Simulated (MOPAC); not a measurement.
**CH5NSe (SMILES NC[SeH]), step by step**

Aim: a structure relaxation (singlet CH5NSe, PM6-DH+), then the harmonic vibrations (singlet CH5NSe, PM6-DH+), then energy and one-electron properties (singlet CH5NSe, PM6-DH+), then a single-point energy (doublet CH5NSe+, PM6-DH+), then a geometry optimisation (doublet CH5NSe+, PM6-DH+) of CH5NSe. 

Program for the calculation: MOPAC 23.2.5.

6 further runs of the same task are left out: 2 that didn't finish, 4 set aside as unsound or not needed.

**1. The structure to begin with**

CH5NSe: 8 atoms, total charge 0, spin state singlet. As SMILES, `NC[SeH]`. All atoms were displaced at random from a relaxed shape. The run starts from this shape.

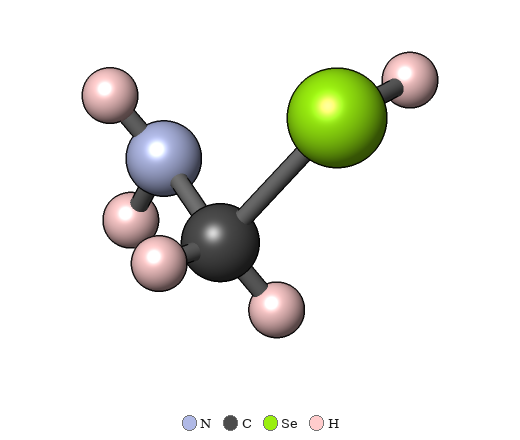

Viewed from a chosen angle; nitrogen light blue, carbon dark grey, selenium green, hydrogen pink.

**2. A geometry optimisation at PM6-DH+ (COSMO water) (run 1)**

Contents of job.mop:

```
GNORM=0.1 PRECISE EPS=78.4 CYCLES=300 EF PM6-DH+ AUX(PRECISION=6) THREADS=1
PM6-DH+ optimise

N     0.000000  0    0.000000  0    0.000000  0   0   0   0
C     1.459981  1    0.000000  0    0.000000  0   1   0   0
Se    2.026908  1   99.745340  1    0.000000  0   2   1   0
H     0.894286  1  123.827940  1  -69.048790  1   1   2   3
H     1.109340  1  113.648340  1  131.774250  1   1   4   2
H     0.987840  1  115.903920  1  178.557350  1   2   1   4
H     0.931952  1  119.214180  1  133.624680  1   2   6   1
H     1.440701  1   97.631600  1 -170.887710  1   3   2   7
```

Run with:

```bash
$ mopac job.mop
```

job.out:

```text
MOPAC v23.2.5
PM6-DH+ CALCULATION RESULTS

 *  PM6-DH+    - CORRECT DISPERSION AND HYDROGEN BOND TERMS USING PM6-DH+
 *  EPS=78.4   - USE COSMO IMPLICIT SOLVATION MODEL
 *  PRECISE    - TIGHTER CRITERIA TO BE USED
 *  EF         - USE EF ROUTINE FOR MINIMUM SEARCH
 *  THREADS=1  - MULTI-THREADING NOT USED
 *  CYCLES=    - DO A MAXIMUM OF 300 STEPS
 *  GNORM      - EXIT WHEN GRADIENT NORM DROPS BELOW 0.100
 *  AUX        - OUTPUT AUXILIARY INFORMATION
GNORM=0.1 PRECISE EPS=78.4 CYCLES=300 EF PM6-DH+ AUX(PRECISION=6) THREADS=1
 PM6-DH+ optimise

  ATOM    CHEMICAL      BOND LENGTH      BOND ANGLE     TWIST ANGLE
 NUMBER    SYMBOL       (ANGSTROMS)      (DEGREES)       (DEGREES)
   (I)                     NA:I           NB:NA:I       NC:NB:NA:I       NA    NB    NC
     1       N          0.00000000       0.0000000       0.0000000        0     0     0
     2       C          1.45998100  *    0.0000000       0.0000000        1     0     0
     3      Se          2.02690800  *   99.7453400  *    0.0000000        2     1     0
     4       H          0.89428600  *  123.8279400  *  -69.0487900  *     1     2     3
     5       H          1.10934000  *  113.6483400  *  131.7742500  *     1     4     2
     6       H          0.98784000  *  115.9039200  *  178.5573500  *     2     1     4
     7       H          0.93195200  *  119.2141800  *  133.6246800  *     2     6     1
     8       H          1.44070100  *   97.6316000  * -170.8877100  *     3     2     7

          CARTESIAN COORDINATES

    NO.       ATOM           X           Y           Z

     1         N          0.0000      0.0000      0.0000
     2         C          1.4600      0.0000      0.0000
     3        Se          1.8031      1.9977      0.0000
     4         H         -0.4978      0.2656      0.6938
     5         H         -0.3147     -0.9747     -0.4262
     6         H          1.8915     -0.3385     -0.8216
     7         H          1.7661     -0.2951      0.8293
     8         H          1.0878      2.3146     -1.2098

 "Third-Generation Hydrogen-Bonding Corrections for Semiempirical QM Methods and Force Fields"

           Empirical Formula: C H5 N Se  =     8 atoms

      MOLECULAR POINT GROUP   :   C1

      RHF CALCULATION, NO. OF DOUBLY OCCUPIED LEVELS = 10

          Geometry optimization using EF

          *********************************************
          *                                           *
          *                 WARNING                   *
          *                                           *
          *********************************************

          Dispersion parameters missing for Selenium

          *********************************************
          *                                           *
          *              END OF WARNING               *
          *                                           *
          *********************************************

          DIAGONAL MATRIX USED AS START HESSIAN

 CYCLE:     1 TIME:   0.008 TIME LEFT:  2.00D  GRAD.:   189.926 HEAT:  32.48029
 CYCLE:     2 TIME:   0.004 TIME LEFT:  2.00D  GRAD.:    66.836 HEAT:  9.112016
 CYCLE:     3 TIME:   0.004 TIME LEFT:  2.00D  GRAD.:    22.872 HEAT:  3.473220
 CYCLE:     4 TIME:   0.004 TIME LEFT:  2.00D  GRAD.:    20.061 HEAT:  1.982304
 CYCLE:     5 TIME:   0.004 TIME LEFT:  2.00D  GRAD.:    20.010 HEAT: 0.7369883
 CYCLE:     6 TIME:   0.000 TIME LEFT:  2.00D  GRAD.:    13.198 HEAT:-0.2046451
 CYCLE:     7 TIME:   0.008 TIME LEFT:  2.00D  GRAD.:     6.127 HEAT:-0.4290485
 CYCLE:     8 TIME:   0.004 TIME LEFT:  2.00D  GRAD.:     3.560 HEAT:-0.5030108
 CYCLE:     9 TIME:   0.004 TIME LEFT:  2.00D  GRAD.:     2.670 HEAT:-0.5388343
 CYCLE:    10 TIME:   0.004 TIME LEFT:  2.00D  GRAD.:     1.931 HEAT:-0.5459729
 CYCLE:    11 TIME:   0.004 TIME LEFT:  2.00D  GRAD.:     1.793 HEAT:-0.5540818
 CYCLE:    12 TIME:   0.004 TIME LEFT:  2.00D  GRAD.:     1.862 HEAT:-0.5574381
 CYCLE:    13 TIME:   0.004 TIME LEFT:  2.00D  GRAD.:     1.906 HEAT:-0.5678314
 CYCLE:    14 TIME:   0.004 TIME LEFT:  2.00D  GRAD.:     2.345 HEAT:-0.5730692
 CYCLE:    15 TIME:   0.004 TIME LEFT:  2.00D  GRAD.:     3.010 HEAT:-0.6233947
 CYCLE:    16 TIME:   0.004 TIME LEFT:  2.00D  GRAD.:     2.727 HEAT:-0.6472865
 CYCLE:    17 TIME:   0.004 TIME LEFT:  2.00D  GRAD.:     1.621 HEAT:-0.7176526
 CYCLE:    18 TIME:   0.004 TIME LEFT:  2.00D  GRAD.:     1.080 HEAT:-0.7421432
 CYCLE:    19 TIME:   0.004 TIME LEFT:  2.00D  GRAD.:     0.616 HEAT:-0.7435853
 CYCLE:    20 TIME:   0.008 TIME LEFT:  2.00D  GRAD.:     0.463 HEAT:-0.7387200
 CYCLE:    21 TIME:   0.004 TIME LEFT:  2.00D  GRAD.:     0.512 HEAT:-0.7339676
 CYCLE:    22 TIME:   0.004 TIME LEFT:  2.00D  GRAD.:     0.409 HEAT:-0.7346046
 CYCLE:    23 TIME:   0.000 TIME LEFT:  2.00D  GRAD.:     0.614 HEAT:-0.7399619
 CYCLE:    24 TIME:   0.004 TIME LEFT:  2.00D  GRAD.:     0.542 HEAT:-0.7408485
 CYCLE:    25 TIME:   0.004 TIME LEFT:  2.00D  GRAD.:     0.754 HEAT:-0.7336522
 CYCLE:    26 TIME:   0.004 TIME LEFT:  2.00D  GRAD.:     0.470 HEAT:-0.7364543
 CYCLE:    27 TIME:   0.004 TIME LEFT:  2.00D  GRAD.:     0.294 HEAT:-0.7278488
 CYCLE:    28 TIME:   0.012 TIME LEFT:  2.00D  GRAD.:     0.232 HEAT:-0.7278299
 CYCLE:    29 TIME:   0.012 TIME LEFT:  2.00D  GRAD.:     0.109 HEAT:-0.7275710
 CYCLE:    30 TIME:   0.016 TIME LEFT:  2.00D  GRAD.:     0.085 HEAT:-0.7275101

     GRADIENT =  0.08504 IS LESS THAN CUTOFF =  0.10000

 -------------------------------------------------------------------------------
 GNORM=0.1 PRECISE EPS=78.4 CYCLES=300 EF PM6-DH+ AUX(PRECISION=6) THREADS=1
 PM6-DH+ optimise

     GEOMETRY OPTIMISED USING EIGENVECTOR FOLLOWING (EF).
     SCF FIELD WAS ACHIEVED

                              PM6-DH+ CALCULATION

          FINAL HEAT OF FORMATION =         -0.72751 KCAL/MOL =      -3.04390 KJ/MOL
          VAN DER WAALS AREA      =        102.01 SQUARE ANGSTROMS

          DIELECTRIC ENERGY       =         -0.33514 EV
          COSMO AREA              =        102.01 SQUARE ANGSTROMS
          COSMO VOLUME            =         87.10 CUBIC ANGSTROMS

          GRADIENT NORM           =          0.08504          =       0.03007 PER ATOM
          IONIZATION POTENTIAL    =          8.895230 EV
          HOMO LUMO ENERGIES (EV) =         -8.895  0.237
          NO. OF FILLED LEVELS    =         10
          MOLECULAR WEIGHT        =        110.0172         POINT GROUP:  C1

          MOLECULAR DIMENSIONS (Angstroms)

            Atom       Atom       Distance
            H     5   Se     3     3.76943
            H     8    H     7     3.16020
            H     4    H     6     2.81269

          SCF CALCULATIONS        =         47

          WALL-CLOCK TIME         =      0.156 SECONDS
          COMPUTATION TIME        =      0.117 SECONDS

  ATOM    CHEMICAL      BOND LENGTH      BOND ANGLE     TWIST ANGLE
 NUMBER    SYMBOL       (ANGSTROMS)      (DEGREES)       (DEGREES)
   (I)                     NA:I           NB:NA:I       NC:NB:NA:I       NA    NB    NC
     1       N          0.00000000       0.0000000       0.0000000        0     0     0
     2       C          1.48386254  *    0.0000000       0.0000000        1     0     0
     3      Se          1.98264527  *  111.5843161  *    0.0000000        2     1     0
     4       H          1.02359179  *  110.4558022  *  -84.3433628  *     1     2     3
     5       H          1.02505900  *  105.4817066  *  118.2255395  *     1     4     2
     6       H          1.11315702  *  109.2590086  *  154.4809154  *     2     1     4
     7       H          1.11251851  *  106.1715277  *  123.1962473  *     2     6     1
     8       H          1.47536406  *   93.7506486  * -172.5132305  *     3     2     7

                             CARTESIAN COORDINATES

   1    N        0.000000000     0.000000000     0.000000000
   2    C        1.483862542     0.000000000     0.000000000
   3   Se        2.213218306     1.843616668     0.000000000
   4    H       -0.357729704     0.094529962     0.954376083
   5    H       -0.342117742    -0.907525793    -0.331810694
   6    H        1.851025228    -0.543993762    -0.899100046
   7    H        1.933934355    -0.513682988     0.878215570
   8    H        1.329879333     2.296863626    -1.091319643

           Empirical Formula: C H5 N Se  =     8 atoms

      MOLECULAR POINT GROUP   :   C1

                  EIGENVALUES
 -30.96183 -24.19270 -22.06191 -17.14986 -16.14368 -14.10807 -13.12951 -12.24653
  -9.83464  -8.89523   0.23682   2.09712   3.15901   5.02504   5.61625   5.88960
   6.74615

              NET ATOMIC CHARGES AND DIPOLE CONTRIBUTIONS

  ATOM NO.   TYPE          CHARGE      No. of ELECS.   s-Pop       p-Pop
    1          N          -0.547842        5.5478     1.61503     3.93281
    2          C          -0.249887        4.2499     1.10378     3.14611
    3         Se          -0.139774        6.1398     1.98527     4.15451
    4          H           0.232620        0.7674     0.76738
    5          H           0.234452        0.7655     0.76555
    6          H           0.173952        0.8260     0.82605
    7          H           0.163922        0.8361     0.83608
    8          H           0.132556        0.8674     0.86744
 DIPOLE           X         Y         Z       TOTAL
 POINT-CHG.    -0.136    -1.551    -0.062     1.558
 HYBRID        -0.315    -0.952     0.327     1.055
 SUM           -0.451    -2.503     0.265     2.557

          ATOMIC ORBITAL ELECTRON POPULATIONS

     Atom    s        px        py        pz
    1  N   1.61503   1.11370   1.45228   1.36683
    2  C   1.10378   0.92742   1.02856   1.19012
    3 Se   1.98527   1.50364   1.12255   1.52831
    4  H   0.76738
    5  H   0.76555
    6  H   0.82605
    7  H   0.83608
    8  H   0.86744

 *                    *
 * JOB ENDED NORMALLY *
 *                    *

 TOTAL JOB TIME:             0.16 SECONDS

 == MOPAC DONE ==
```

It took 0.18 s on 1 thread of Arm Neoverse V2, shared host.

The path in brief:

```csv
step,energy from the first frame kept (eV)
0,0.0000
2,-1.2579
4,-1.3765
6,-1.4271
8,-1.4318
10,-1.4325
12,-1.4331
14,-1.4355
16,-1.4396
18,-1.4407
20,-1.4403
22,-1.4406
24,-1.4403
26,-1.4400
28,-1.4400
29,-1.4400
```

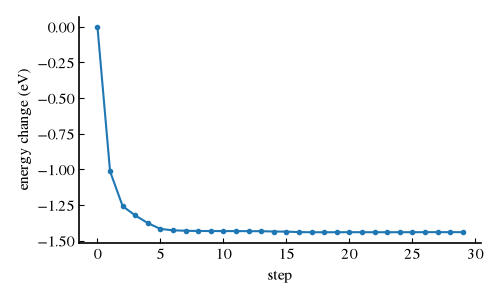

Energy along the run.

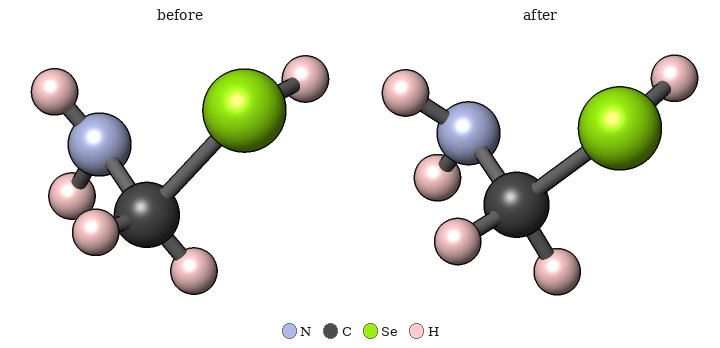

Before and after, at one scale.

After the run. Bond lengths: N1–C2 1.484 Å, C2–Se3 1.983 Å, N1–H4 1.024 Å, N1–H5 1.025 Å, C2–H6 1.113 Å, C2–H7 1.113 Å, Se3–H8 1.475 Å. Angles: N1–C2–Se3 111.6°, N1–C2–H6 109.3°, N1–C2–H7 113.9°, Se3–C2–H6 109.5°, Se3–C2–H7 106.3°, C2–N1–H4 110.5°, C2–N1–H5 109.5°, C2–Se3–H8 93.8°, H6–C2–H7 106.2°, H4–N1–H5 105.5°.

**3. The harmonic vibrations at PM6-DH+ (COSMO water) (run 2)**

Contents of job.mop:

```
THERMO FORCE EPS=78.4 PM6-DH+ AUX(PRECISION=6) T=10M THREADS=1
CH5NSe
NC[SeH]
N      0.000000 1     0.000000 1     0.000000 1
C      1.483863 1     0.000000 1     0.000000 1
Se     2.213218 1     1.843617 1     0.000000 1
H     -0.357730 1     0.094530 1     0.954376 1
H     -0.342118 1    -0.907526 1    -0.331811 1
H      1.851025 1    -0.543994 1    -0.899100 1
H      1.933934 1    -0.513683 1     0.878216 1
H      1.329879 1     2.296864 1    -1.091320 1
```

Run with:

```bash
$ mopac job.mop
```

job.out, cut to the lines that bear on the results:

```text
MOPAC v23.2.5
PM6-DH+ CALCULATION RESULTS
[...]
           Empirical Formula: C H5 N Se  =     8 atoms
      MOLECULAR POINT GROUP   :   C1
[...]
          *                 WARNING                   *
          *                                           *
[...]
          *              END OF WARNING               *
          *                                           *
[...]
 DIPOLE           X         Y         Z       TOTAL
 POINT-CHG.    -0.136    -1.551    -0.062     1.558
 HYBRID        -0.315    -0.952     0.327     1.055
 SUM           -0.451    -2.503     0.265     2.557
          GRADIENT NORM =   1.10200
                              **** WARNING ****
[...]
           GRADIENT NORM SHOULD BE LESS THAN ABOUT 1.0 FOR THERMO
[...]
          ZERO POINT ENERGY      35.656 KCAL/MOL
[...]
 FREQUENCY           120.91         N 1 -- H 4         +37.9% (424.9%)      0.0%
[...]
 FREQUENCY           288.89         N 1 -- C 2         +23.6% (181.9%)      0.1%
[...]
 FREQUENCY          2612.96         C 2 -- H 7         +53.3% ( 75.7%)     97.9%
[...]
 FREQUENCY          2693.29         C 2 -- H 6         +53.8% ( 72.1%)     97.3%
[...]
 FREQUENCY          2752.66         N 1 -- H 5         +61.1% ( 79.9%)     97.8%
[...]
 FREQUENCY          2802.89         N 1 -- H 4         +62.6% ( 77.8%)     98.9%
[...]
           FORCE CONSTANT IN CARTESIAN COORDINATES (Millidynes/A)
    ATOM   CHEMICAL       X               Y               Z
   NUMBER   SYMBOL  FORCE CONSTANT  FORCE CONSTANT  FORCE CONSTANT
      1       N        7.325845        4.681587        5.357097
      2       C        7.013352        4.864998        6.048643
      3      Se        2.279307        3.227895        2.288938
      4       H        1.444258        0.593084        3.746464
      5       H        1.398307        3.239366        1.022099
      6       H        1.180009        1.375210        2.714948
      7       H        1.314755        1.281573        2.619776
      8       H        1.304201        0.660577        1.949159
[...]
 * JOB ENDED NORMALLY *
[...]
```

It took 0.18 s on 1 thread of Arm Neoverse V2, shared host.

**4. The charge distribution at PM6-DH+ (COSMO water) (run 3)**

Contents of input.mop:

```
PM6-DH+ SINGLET PRTINT PI BONDS EPS=78.4 1SCF AUX(PRECISION=6) THREADS=1
CH5NSe, PM6-DH+

N      0.000000 1     0.000000 1     0.000000 1
C      1.483863 1     0.000000 1     0.000000 1
Se     2.213218 1     1.843617 1     0.000000 1
H     -0.357730 1     0.094530 1     0.954376 1
H     -0.342118 1    -0.907526 1    -0.331811 1
H      1.851025 1    -0.543994 1    -0.899100 1
H      1.933934 1    -0.513683 1     0.878216 1
H      1.329879 1     2.296864 1    -1.091320 1
```

Run with:

```bash
$ mopac input.mop
```

input.out, cut to the lines that bear on the results:

```text
MOPAC v23.2.5
PM6-DH+ CALCULATION RESULTS
[...]
           Empirical Formula: C H5 N Se  =     8 atoms
      MOLECULAR POINT GROUP   :   C1
[...]
          *                 WARNING                   *
          *                                           *
[...]
     SCF FIELD WAS ACHIEVED
[...]
          FINAL HEAT OF FORMATION =         -0.72756 KCAL/MOL =      -3.04411 KJ/MOL
          VAN DER WAALS AREA      =        102.01 SQUARE ANGSTROMS
          DIELECTRIC ENERGY       =         -0.33510 EV
          COSMO AREA              =        102.01 SQUARE ANGSTROMS
          COSMO VOLUME            =         87.10 CUBIC ANGSTROMS
          IONIZATION POTENTIAL    =          8.895252 EV
          HOMO LUMO ENERGIES (EV) =         -8.895  0.237
          NO. OF FILLED LEVELS    =         10
          MOLECULAR WEIGHT        =        110.0172         POINT GROUP:  C1
[...]
                             CARTESIAN COORDINATES
   1    N        0.000000000     0.000000000     0.000000000
   2    C        1.483863000     0.000000000     0.000000000
   3   Se        2.213218000     1.843617000     0.000000000
   4    H       -0.357730000     0.094530000     0.954376000
   5    H       -0.342118000    -0.907526000    -0.331811000
   6    H        1.851025000    -0.543994000    -0.899100000
   7    H        1.933934000    -0.513683000     0.878216000
   8    H        1.329879000     2.296864000    -1.091320000
[...]
              NET ATOMIC CHARGES AND DIPOLE CONTRIBUTIONS
  ATOM NO.   TYPE          CHARGE      No. of ELECS.   s-Pop       p-Pop
    1          N          -0.547832        5.5478     1.61503     3.93280
    2          C          -0.249892        4.2499     1.10377     3.14612
    3         Se          -0.139715        6.1397     1.98527     4.15445
    4          H           0.232615        0.7674     0.76739
    5          H           0.234442        0.7656     0.76556
    6          H           0.173940        0.8261     0.82606
    7          H           0.163904        0.8361     0.83610
    8          H           0.132538        0.8675     0.86746
 DIPOLE           X         Y         Z       TOTAL
 POINT-CHG.    -0.136    -1.550    -0.062     1.557
 HYBRID        -0.315    -0.952     0.327     1.055
 SUM           -0.451    -2.502     0.265     2.556
[...]
 * JOB ENDED NORMALLY *
[...]
```

Wall time 0.04 s (1 thread of Arm Neoverse V2, shared host).

Atomic charges (e):

```csv
atom,program's own
N1,-0.548
C2,-0.250
Se3,-0.140
H4,+0.233
H5,+0.234
H6,+0.174
H7,+0.164
H8,+0.133
```

**5. The doublet cation: the energy at PM6-DH+ (COSMO water) (run 4)**

Contents of calc.mop:

```
pm6-dh+ eps=78.4 disp charge=1 uhf 1scf aux(precision=6) t=10m threads=1
CH5NSe charge 1

N 0.000000 1 0.000000 1 0.000000 1
C 1.483863 1 0.000000 1 0.000000 1
Se 2.213218 1 1.843617 1 0.000000 1
H -0.357730 1 0.094530 1 0.954376 1
H -0.342118 1 -0.907526 1 -0.331811 1
H 1.851025 1 -0.543994 1 -0.899100 1
H 1.933934 1 -0.513683 1 0.878216 1
H 1.329879 1 2.296864 1 -1.091320 1
```

Run with:

```bash
$ mopac calc.mop
```

calc.out, cut to the lines that bear on the results:

```text
MOPAC v23.2.5
PM6-DH+ CALCULATION RESULTS
[...]
           Empirical Formula: C H5 N Se  =     8 atoms
      MOLECULAR POINT GROUP   :   C1
[...]
     SCF FIELD WAS ACHIEVED
[...]
                              SUM =        131.78479 KCAL/MOL = FINAL HEAT OF FORMATION
          VAN DER WAALS AREA      =        102.01 SQUARE ANGSTROMS
          TOTAL ENERGY            =       -505.90599 EV
          ELECTRONIC ENERGY       =       -409.10223 EV
          CORE-CORE REPULSION     =        -96.80377 EV
          DIELECTRIC ENERGY       =         -2.91863 EV
          COSMO AREA              =        102.01 SQUARE ANGSTROMS
          COSMO VOLUME            =         87.10 CUBIC ANGSTROMS
          IONIZATION POTENTIAL    =          9.827127 EV
          ALPHA SOMO LUMO (EV)    =         -9.854 -0.110
          BETA  SOMO LUMO (EV)    =         -9.827 -2.585
[...]
                             CARTESIAN COORDINATES
   1    N        0.000000000     0.000000000     0.000000000
   2    C        1.483863000     0.000000000     0.000000000
   3   Se        2.213218000     1.843617000     0.000000000
   4    H       -0.357730000     0.094530000     0.954376000
   5    H       -0.342118000    -0.907526000    -0.331811000
   6    H        1.851025000    -0.543994000    -0.899100000
   7    H        1.933934000    -0.513683000     0.878216000
   8    H        1.329879000     2.296864000    -1.091320000
           Empirical Formula: C H5 N Se  =     8 atoms
      MOLECULAR POINT GROUP   :   C1
[...]
              NET ATOMIC CHARGES AND DIPOLE CONTRIBUTIONS
  ATOM NO.   TYPE          CHARGE      No. of ELECS.   s-Pop       p-Pop
    1          N          -0.525622        5.5256     1.61226     3.91336
    2          C          -0.286629        4.2866     1.11154     3.17509
    3         Se           0.768049        5.2320     1.97871     3.25324
    4          H           0.237097        0.7629     0.76290
    5          H           0.239395        0.7606     0.76061
    6          H           0.205155        0.7948     0.79484
    7          H           0.187335        0.8127     0.81266
    8          H           0.175220        0.8248     0.82478
 DIPOLE           X         Y         Z       TOTAL
 POINT-CHG.     1.403     0.426    -0.287     1.494
 HYBRID        -0.381    -0.949     0.257     1.054
 SUM            1.021    -0.523    -0.030     1.147
[...]
 * JOB ENDED NORMALLY *
[...]
```

Run time: 0.04 s. Hardware: 1 thread of Arm Neoverse V2, shared host.

(Part 1 of 2 ends here.)
